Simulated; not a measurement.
YMg₂CdSe

Input file:

```
crystal:
  lattice:
    - [3.6142716264, 0.0, 0.0]
    - [0.0, 3.6142716264, 0.0]
    - [0.0, 0.0, 8.5213313941]
  atoms:
    - { symbol: "Y", position: [0.5, 0.5, 0.0812941395] }
    - { symbol: Mg, position: [0.0, 0.0, 0.6601505453] }
    - { symbol: Mg, position: [0.0, 0.0, 0.3174734532] }
    - { symbol: Cd, position: [0.5, 0.5, 0.4859499573] }
    - { symbol: Se, position: [0.0, 0.0, 0.9551319047] }
basis:
  ecutwfc: 420
kpoints:
  mp_grid: { grid: [8, 8, 4] }
hamiltonian:
  xc: pbe
scf:
  occupations: { method: gaussian, width: 0.1 }
output:
  forces: true
  stress: true
  eigenvalues: true
  write_density: true
  write_potential: true
  elf: true
  volumetric_format: npy
relax:
  adjacent_minimum: "off"
  f_tol: 0.01
  max_steps: 30
  cell: { stress_tol: 0.1, fix: [volume] }
```

Launched as:

```sh
dft run input.yaml --threads 1 --pin off --max-ram 2560MiB --backend cpu --events-out ev --progress --plain --runs-dir out
```

Below, planes, directions and counts refer to the conventional cell (a = 3.62 Å, b = 3.62 Å, c = 8.51 Å, α = 90.00°, β = 90.00°, γ = 90.00°).

The fields are those of the relaxed geometry.

Space group P4mm; a generated structure, not necessarily the stable one; changed on purpose from its base cell (volume × 0.88, shape and atoms relaxed); computed pressure about 7 GPa in this cell; computed without spin polarisation.

These are results of an electronic-structure code, DFT PBE, scalar-relativistic, plane waves, PAW, not measurements.

Core electrons are frozen (PAW), and the valence fields are smoothed inside the atomic spheres.

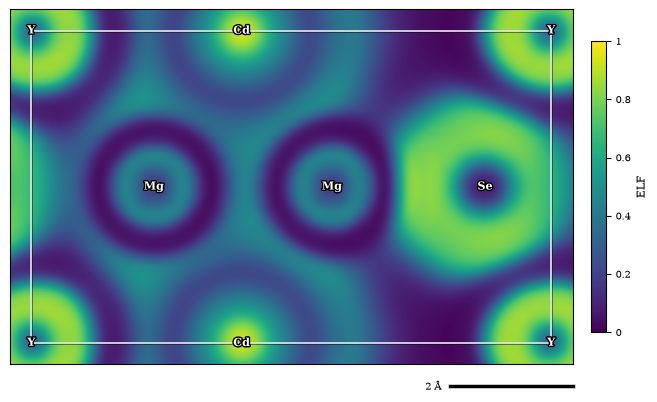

Figure 1. Electron localisation function on the (11̄0) plane of the conventional cell.

What do the fields say about this system?

Answer. The section cuts through Y, Mg, Cd and Se sites.
Mg–Se (2.51 Å): the ELF is about 0.75 at the midpoint.
Y–Se (2.78 Å): the ELF is about 0.30 at the midpoint.
Mg–Cd (2.94 Å): the ELF is about 0.35 at the midpoint.
The features right at Y and Cd lie inside the PAW spheres, where the map follows smoothed inner orbitals and isn't to be read closely.

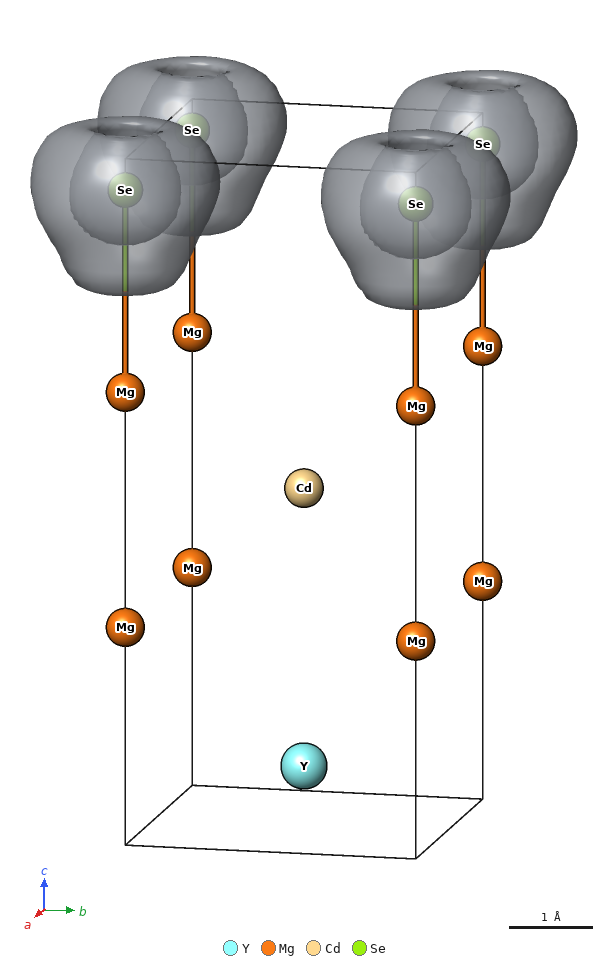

Figure 2. Isosurface of the ELF at 0.75 (grey), seen slightly off an axis. Core shells and regions of very low density are left out. Sticks mark near contacts.

What do the ELF domains correspond to?

Answer. The surface consists of one region wrapped around Se (its valence shell), counted in one cell of 5 atoms. Regions shared between cells count once.

Metal or insulator at this level of theory?

Answer. It is metallic or semimetallic at this level of theory: no gap opens.

Timing: the PBE fixed-volume relaxation behind this (5 atoms in its input) needed 1.8 min (wall time) on one thread of Arm Neoverse V2, with a peak memory of 0.46 GiB. The host was shared, so the time is rough. The program was a development build.
